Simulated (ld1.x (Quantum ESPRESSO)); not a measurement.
# A PAW potential for vanadium, from input to tests

Task: generate the file, and judge it by its errors in other configurations, its logarithmic derivatives, its ghosts and its cutoff.

The numbers are computed with ld1.x (Quantum ESPRESSO) 7.5 (PBEsol, non-relativistic, spin-unpolarised reference atom).

## 1. Starting point

The settings as typed:

```
element                 : vanadium (V, Z = 23)
type                    : PAW
frozen core             : [Ne]
valence charge          : 13
reference configuration : 3s2 3p6 3d3 4s1 4p0 (charge +1)
partial waves           : 3s (bound): rcut 1.40, rcutus 1.85 bohr; 4s (bound): rcut 1.40, rcutus 1.85 bohr; 3p (bound): rcut 1.75, rcutus 2.10 bohr; 4p (bound, empty): rcut 1.75, rcutus 2.10 bohr; 3d (bound): rcut 1.65, rcutus 2.25 bohr; 3d channel at 0.75 Ry: rcut 1.65, rcutus 2.25 bohr
local potential         : all-electron potential smoothed inside 1.80 bohr (lloc = -1)
core correction         : Bessel-smoothed model core, default radius (core density twice the valence density)
augmentation charge     : BESSEL, radius 1.55 bohr
```

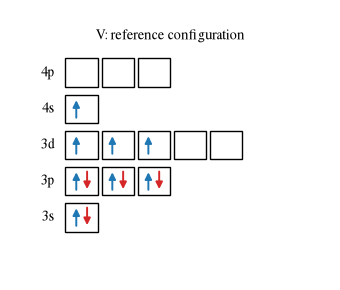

The outer shells as boxes. The arrows follow Hund's rule for the drawing; the calculation itself is spin-unpolarised.

The nodes and maxima of the atom's own shells, from an earlier all-electron run, set the scale for the radii.

All-electron outer shells of the reference configuration (PBEsol, non-relativistic, ld1.x):

```json
{"shell": "2s", "level (eV)": "-601.91", "outermost node (bohr)": "0.09", "outermost maximum (bohr)": "0.26"}
{"shell": "2p", "level (eV)": "-509.13", "outermost node (bohr)": "–", "outermost maximum (bohr)": "0.21"}
{"shell": "3s", "level (eV)": "-76.54", "outermost node (bohr)": "0.38", "outermost maximum (bohr)": "0.83"}
{"shell": "3p", "level (eV)": "-51.40", "outermost node (bohr)": "0.35", "outermost maximum (bohr)": "0.85"}
{"shell": "3d", "level (eV)": "-12.81", "outermost node (bohr)": "–", "outermost maximum (bohr)": "0.88"}
{"shell": "4s", "level (eV)": "-10.80", "outermost node (bohr)": "1.18", "outermost maximum (bohr)": "2.62"}
{"shell": "4p", "level (eV)": "-6.80", "outermost node (bohr)": "1.29", "outermost maximum (bohr)": "3.20"}
```

## 2. Generation

V.in

```
 &input
   title='V', zed=23., rel=0, dft='PBESOL', iswitch=3,
   config='[Ar] 3d3 4s1 4p0',
   nld=3, rlderiv=2.45, eminld=-8.0, emaxld=5.0, deld=0.04
 /
 &inputp
   pseudotype=3, lpaw=.true., tm=.true., lloc=-1, rcloc=1.80,
   nlcc=.true., new_core_ps=.true.,
   which_augfun='BESSEL', rmatch_augfun=1.55,
   file_pseudopw='V.UPF', file_wfcaegen='ae.wfc', file_wfcncgen='nc.wfc', file_beta='beta', file_chi='chi', file_wfcusgen='us.wfc'
 /
6
3S  1  0   2.00   0.00  1.40  1.85  0.0
4S  2  0   1.00   0.00  1.40  1.85  0.0
3P  2  1   6.00   0.00  1.75  2.10  0.0
4P  3  1   0.00   0.00  1.75  2.10  0.0
3D  3  2   3.00   0.00  1.65  2.25  0.0
3D  3  2   0.00   0.75  1.65  2.25  0.0
 &test
   configts(1)='3s2 3p6 3d3 4s1 4p0'
 /
```

Started as:

```console
ld1.x < V.in > V.out
```

Output in V.out (without the banner and most projector matrices):

```text
     Program LD1 v.7.5
     --------------------------- All-electron run ----------------------------

     V

     atomic number is 23.00
     dft =PBESOL   lsd =0 sic =0 latt =0  beta=0.20 tr2=1.0E-14
     Exchange-correlation= PBESOL
                           (   1   4  10   8   0   0   0)
     mesh =1181 r(mesh) = 100.93793 a.u. xmin = -7.00 dx = 0.01250
     1 Ry =  13.60569312 eV

     n l     nl                  e(Ry)          e(Ha)          e(eV)
     1 0     1S 1( 2.00)      -391.5348      -195.7674     -5327.1026
     2 0     2S 1( 2.00)       -44.2399       -22.1200      -601.9146
     2 1     2P 1( 6.00)       -37.4206       -18.7103      -509.1329
     3 0     3S 1( 2.00)        -5.6257        -2.8128       -76.5409
     3 1     3P 1( 6.00)        -3.7775        -1.8888       -51.3956
     3 2     3D 1( 3.00)        -0.9417        -0.4709       -12.8125
     4 0     4S 1( 1.00)        -0.7938        -0.3969       -10.8003
     4 1     4P 1( 0.00)        -0.4999        -0.2500        -6.8017

     final scf error:  2.1E-15 reached in  38 iterations

     Etot =   -1884.589964 Ry,    -942.294982 Ha,  -25641.152706 eV

     Ekin =    1882.752358 Ry,     941.376179 Ha,   25616.150805 eV
     Encl =   -4457.973940 Ry,   -2228.986970 Ha,  -60653.825378 eV
     Eh   =     777.875696 Ry,     388.937848 Ha,   10583.538006 eV
     Exc  =     -87.244077 Ry,     -43.622039 Ha,   -1187.016139 eV

     normalization and overlap integrals

     s(1S/1S) =  1.000000  <r> =   0.0671  <r2> =    0.0060  r(max) =   0.0440
     s(2S/2S) =  1.000000  <r> =   0.3113  <r2> =    0.1145  r(max) =   0.2598
     s(2P/2P) =  1.000000  <r> =   0.2753  <r2> =    0.0933  r(max) =   0.2100
     s(3S/3S) =  1.000000  <r> =   0.9573  <r2> =    1.0576  r(max) =   0.8307
     s(3P/3P) =  1.000000  <r> =   1.0200  <r2> =    1.2264  r(max) =   0.8517
     s(3D/3D) =  1.000000  <r> =   1.3739  <r2> =    2.4797  r(max) =   0.8843
     s(4S/4S) =  1.000000  <r> =   3.0554  <r2> =   10.6314  r(max) =   2.6235
     s(4P/4P) =  1.000000  <r> =   3.7716  <r2> =   16.3018  r(max) =   3.2043

     ------------------------ End of All-electron run ------------------------

     --------------------- Generating PAW atomic setup --------------------

      Generating local potential from pseudized AE potential:
      Matching radius rcloc =   1.8000

      Local pseudo, rcloc= 1.803 Estimated cut-off energy=     7.34 Ry

      Computing core charge for nlcc:

       r > 0.49 : true rho core
      Core charge pseudized with two Bessel functions
      Integrated core pseudo-charge :   6.49
      Wfc-us  3S rcutus= 1.849  Estimated cut-off energy=    16.42 Ry
      Wfc-us  4S rcutus= 1.849  Estimated cut-off energy=    34.05 Ry
      Wfc-us  3P rcutus= 2.095  Estimated cut-off energy=    19.88 Ry
      Wfc-us  4P rcutus= 2.095  Estimated cut-off energy=    37.88 Ry
      Wfc-us  3D rcutus= 2.258  Estimated cut-off energy=    23.02 Ry
      Wfc-us  3D rcutus= 2.258  Estimated cut-off energy=    19.61 Ry

     Required augmentation: BESSEL   radius:    1.550000
     Suggested rho cutoff for augmentation:  41.22 Ry

     Estimated PAW energy = -209.880227 Ryd

     The PAW screened D coefficients
    -0.96992     1.74517     0.00000     0.00000     0.00000     0.00000
     1.74517     0.90638     0.00000     0.00000     0.00000     0.00000
     0.00000     0.00000    -3.04437     0.11642     0.00000     0.00000
     0.00000     0.00000     0.11642    -0.79129     0.00000     0.00000
     0.00000     0.00000     0.00000     0.00000    -1.05406    -0.23632
     0.00000     0.00000     0.00000     0.00000    -0.23632     0.19402

     The PAW descreened D coefficients (US)
     0.33732    -0.29497     0.00000     0.00000     0.00000     0.00000
    -0.29497    -1.10515     0.00000     0.00000     0.00000     0.00000
     0.00000     0.00000     2.11630    -1.58220     0.00000     0.00000
     0.00000     0.00000    -1.58220    -3.61444     0.00000     0.00000
     0.00000     0.00000     0.00000     0.00000     3.63817     2.57135
     0.00000     0.00000     0.00000     0.00000     2.57135     1.54453

     ------------------- End of pseudopotential generation -------------------

     [... the all-electron block is printed once more ...]


     Computing logarithmic derivative in   2.44923
     Computing logarithmic derivative in   2.44923
     Computing the partial wave expansion
     R is outside the sphere for l=    0 j= 0.00
     R is outside the sphere for l=    0 j= 0.00
     R is outside the sphere for l=    1 j= 0.00
     R is outside the sphere for l=    1 j= 0.00
     R is outside the sphere for l=    2 j= 0.00
     R is outside the sphere for l=    2 j= 0.00

     ---------------------- Testing the pseudopotential ----------------------

     V

     atomic number is 23.00   valence charge is 13.00
     dft = SLA  PW   PSX  PSC   lsd =0 sic =0 latt =0  beta=0.20 tr2=1.0E-14
     mesh =1181 r(mesh) = 100.93793 xmin = -7.00 dx = 0.01250

     n l     nl             e AE (Ry)        e PS (Ry)    De AE-PS (Ry)
     1 0     3S   1( 2.00)       -5.62565       -5.62565       -0.00000
     2 1     3P   1( 6.00)       -3.77750       -3.77750       -0.00000
     3 2     3D   1( 3.00)       -0.94170       -0.94170       -0.00000
     2 0     4S   1( 1.00)       -0.79381       -0.79381        0.00000
     3 1     4P   1( 0.00)       -0.49991       -0.49992        0.00000

     eps = 3.3E-15  iter =  4

     Etot =   -1884.589964 Ry,    -942.294982 Ha,  -25641.152706 eV
     Etotps =  -209.880194 Ry,    -104.940097 Ha,   -2855.565513 eV

     Ekin =     164.831627 Ry,      82.415814 Ha,    2242.648535 eV
     Encl =    -396.822968 Ry,    -198.411484 Ha,   -5399.051531 eV
     Ehrt =     109.355222 Ry,      54.677611 Ha,    1487.853596 eV
     Ecxc =     -87.244075 Ry,     -43.622038 Ha,   -1187.016113 eV
     (Ecc =     -26.240557 Ry,     -13.120279 Ha,    -357.020971 eV)

     ---------------------- End of pseudopotential test ----------------------
```

It took 1 s on 1 thread, shared host. This counts the later configuration tests of the new file too.

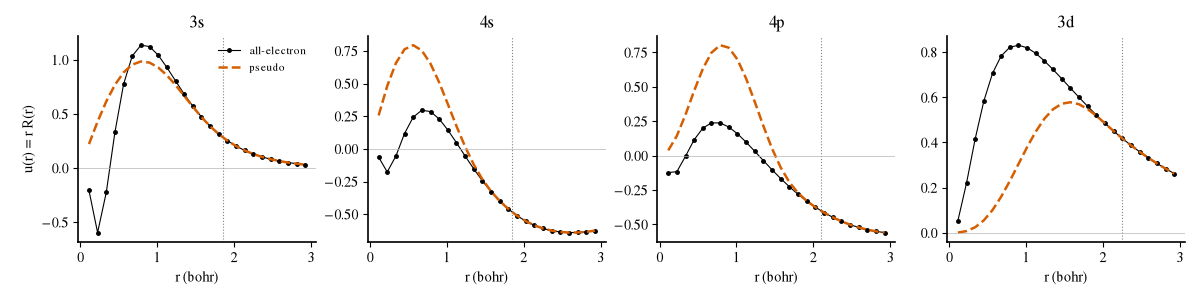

Bound waves of the atom and their pseudo partners (3s, 4s, 4p, 3d), with the matching radii dotted. The curves join 26 sampled radii, too few to resolve the innermost nodes.

## 3. Testing the new file in other configurations

V.test.in

```
 &input
   title='V', zed=23., rel=0, dft='PBESOL', iswitch=2,
   config='[Ar] 3d3 4s1 4p0'
 /
 &test
   file_pseudo='V.UPF', nconf=8,
   configts(1)='3s2 3p6 3d3 4s1 4p0',
   configts(2)='3s2 3p6 3d3 4s2 4p0',
   configts(3)='3s2 3p6 3d3 4s0 4p0',
   configts(4)='3s2 3p6 3d2 4s0 4p0',
   configts(5)='3s2 3p6 3d2 4s2 4p0',
   configts(6)='3s2 3p6 3d3 4s0 4p1',
   configts(7)='3s2 3p6 3d3 4s1 4p1',
   configts(8)='3s2 3p6 3d4 4s1 4p0'
 /
```

Started as:

```console
ld1.x < V.test.in > V.test.out
```

V.test.out, the pseudopotential blocks, each with the warnings that came before it:

```text
     ---------------------- Testing the pseudopotential ----------------------

     V

     atomic number is 23.00   valence charge is 13.00
     dft =SLA  PW   PSX  PSC   lsd =0 sic =0 latt =0  beta=0.20 tr2=1.0E-14
     mesh =1181 r(mesh) = 100.93793 xmin = -7.00 dx = 0.01250

     n l     nl             e AE (Ry)        e PS (Ry)    De AE-PS (Ry)
     1 0     3S   1( 2.00)       -5.62565       -5.62565       -0.00000
     2 1     3P   1( 6.00)       -3.77750       -3.77750       -0.00000
     3 2     3D   1( 3.00)       -0.94170       -0.94170       -0.00000
     2 0     4S   1( 1.00)       -0.79381       -0.79381        0.00000
     3 1     4P   1( 0.00)       -0.49991       -0.49992        0.00000

     eps = 3.3E-15  iter =  4

     Etot =   -1884.589963 Ry,    -942.294982 Ha,  -25641.152706 eV
     Etotps =  -209.880194 Ry,    -104.940097 Ha,   -2855.565513 eV

     Ekin =     164.831627 Ry,      82.415814 Ha,    2242.648535 eV
     Encl =    -396.822968 Ry,    -198.411484 Ha,   -5399.051531 eV
     Ehrt =     109.355222 Ry,      54.677611 Ha,    1487.853596 eV
     Ecxc =     -87.244075 Ry,     -43.622038 Ha,   -1187.016113 eV
     (Ecc =     -26.240557 Ry,     -13.120279 Ha,    -357.020971 eV)

     ---------------------- End of pseudopotential test ----------------------

     ---------------------- Testing the pseudopotential ----------------------

     V

     [...]
     n l     nl             e AE (Ry)        e PS (Ry)    De AE-PS (Ry)
     1 0     3S   1( 2.00)       -5.06842       -5.07100        0.00258
     2 1     3P   1( 6.00)       -3.21974       -3.22233        0.00259
     3 2     3D   1( 3.00)       -0.39436       -0.39600        0.00164
     2 0     4S   1( 2.00)       -0.34252       -0.34237       -0.00016
     3 1     4P   1( 0.00)       -0.10607       -0.10629        0.00022

     eps = 5.0E-15  iter = 13

     Etot =   -1885.153865 Ry,    -942.576932 Ha,  -25648.824973 eV
     Etotps =  -210.443973 Ry,    -105.221987 Ha,   -2863.236121 eV
     dEtot_ae =      -0.563901 Ry
     dEtot_ps =      -0.563779 Ry,   Delta E=      -0.000122 Ry

     [...]
     ---------------------- End of pseudopotential test ----------------------

     ---------------------- Testing the pseudopotential ----------------------

     V

     [...]
     n l     nl             e AE (Ry)        e PS (Ry)    De AE-PS (Ry)
     1 0     3S   1( 2.00)       -6.27666       -6.27396       -0.00270
     2 1     3P   1( 6.00)       -4.42792       -4.42543       -0.00250
     3 2     3D   1( 3.00)       -1.57302       -1.57172       -0.00130
     2 0     4S   1( 0.00)       -1.28013       -1.28208        0.00196
     3 1     4P   1( 0.00)       -0.93346       -0.93432        0.00087

     eps = 2.3E-15  iter = 14

     Etot =   -1883.555375 Ry,    -941.777688 Ha,  -25627.076415 eV
     Etotps =  -208.844907 Ry,    -104.422454 Ha,   -2841.479720 eV
     dEtot_ae =       1.034588 Ry
     dEtot_ps =       1.035287 Ry,   Delta E=      -0.000698 Ry

     [...]
     ---------------------- End of pseudopotential test ----------------------

     BEWARE! Errors in PS-KS equations
     Warning: n=1, l=0 expected 0 nodes, found 1
     Warning: n=2, l=0 expected 1 nodes, found 2
     Warning: n=2, l=1 expected 0 nodes, found 1
     ---------------------- Testing the pseudopotential ----------------------

     V

     [...]
     n l     nl             e AE (Ry)        e PS (Ry)    De AE-PS (Ry)
     1 0     3S   1( 2.00)       -7.52983       -9.72683        2.19700  !
     2 1     3P   1( 6.00)       -5.65978       -5.65978        0.00000
     3 2     3D   1( 2.00)       -2.72793       -1.85045       -0.87749  !
     2 0     4S   1( 0.00)       -2.00559       -2.00559        0.00000
     3 1     4P   1( 0.00)       -1.58199       -2.05658        0.47460  !

     eps = 3.7E-22  iter =  6

     Etot =   -1881.422395 Ry,    -940.711198 Ha,  -25598.055746 eV
     Etotps =  -124.555380 Ry,     -62.277690 Ha,   -1694.662280 eV
     dEtot_ae =       3.167568 Ry
     dEtot_ps =      85.324814 Ry,   Delta E=     -82.157246 Ry

     [...]
     ---------------------- End of pseudopotential test ----------------------
```

5 tests gave no usable energy difference (3s2 3p6 3d2 4s0 4p0; 3s2 3p6 3d2 4s2 4p0; 3s2 3p6 3d3 4s0 4p1; 3s2 3p6 3d3 4s1 4p1; others); the test run stopped with "negative rho".

The tests as a table, with energies relative to 3s2 3p6 3d3 4s1 4p0.

| valence configuration | charge | ΔE all-electron (eV) | error AE − PS (meV) |
| --- | --- | --- | --- |
| 3s2 3p6 3d3 4s2 4p0 | 0 | -7.672 | -1.7 |
| 3s2 3p6 3d3 4s0 4p0 | +2 | 14.076 | -9.5 |

## 4. Scattering by logarithmic derivatives

Taken from the files of the generation run. The phase is arctan(r·u′/u) with u = r·R, unwrapped, with energies in Ry. A pole is an energy at which the radial function vanishes at the test radius. The pseudo phase is shifted by a multiple of π to meet the all-electron one at the reference energy. Levels narrower than the energy grid can be missing from the poles. Left out: s, where the overlap operator is not positive , so their phases aren't trusted. The last column is the largest difference on the grid between −1 and +1 Ry.

```tsv
channel	radius (bohr)	reference (Ry)	poles AE	poles PS	window around the reference with phases within 0.05 rad (Ry)	largest difference near zero (rad)
p	2.45	-0.50	-3.71, 3.25	-3.71, 2.38	below 0.5	0.056
d	2.45	-0.94	-0.66, 4.70	-0.66	below 1.6	0.002
```

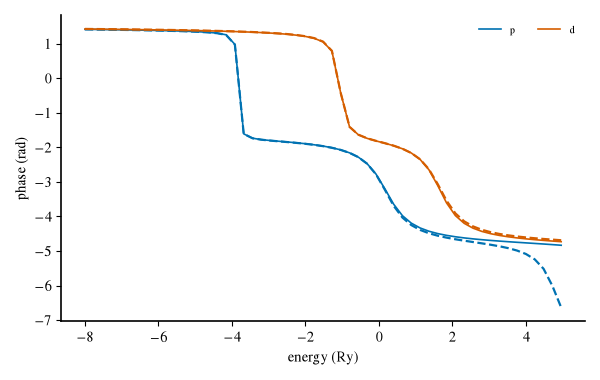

All-electron (solid) and pseudo (dashed) phases against energy.

## 5. Cutoff and ghost test in a Bessel basis

A separate test, outside the generator: the pseudo-atom's Hamiltonian at the reference potential is diagonalised in spherical Bessel functions j_l(qr) that vanish at 20 bohr, with q² up to the cutoff.

No cutoffs are read. The overlap operator is not positive in s (lowest eigenvalue -0.437), so the test is not defined there. The ghost test is not conclusive.

## 6. Outcome

| quantity | value |
| --- | --- |
| cutoffs | not determined |
| bound ghosts | not determined |
| largest test error (AE − PS) | -9.5 meV, for 3s2 3p6 3d3 4s0 4p0 (5 tests unsolved) |
| largest phase difference near zero energy, channels read | 0.056 rad |
| lowest eigenvalue of the overlap (Bessel basis) | -0.437 (s) |

What this shows: The overlap operator is not positive definite in s, so a plane-wave run would break down once the basis is large enough. By total energies transferability is good where solved: the largest error is 9.5 meV on 14.1 eV, for 3s2 3p6 3d3 4s0 4p0. The test run broke off, so later configurations gave nothing; the verdict rests on few tests. No cutoffs are read. Ghosts could not be judged. Near zero energy the largest phase difference among the channels read is 0.06 rad, in the p channel. These are tests on the free atom; a crystal test is still owed.
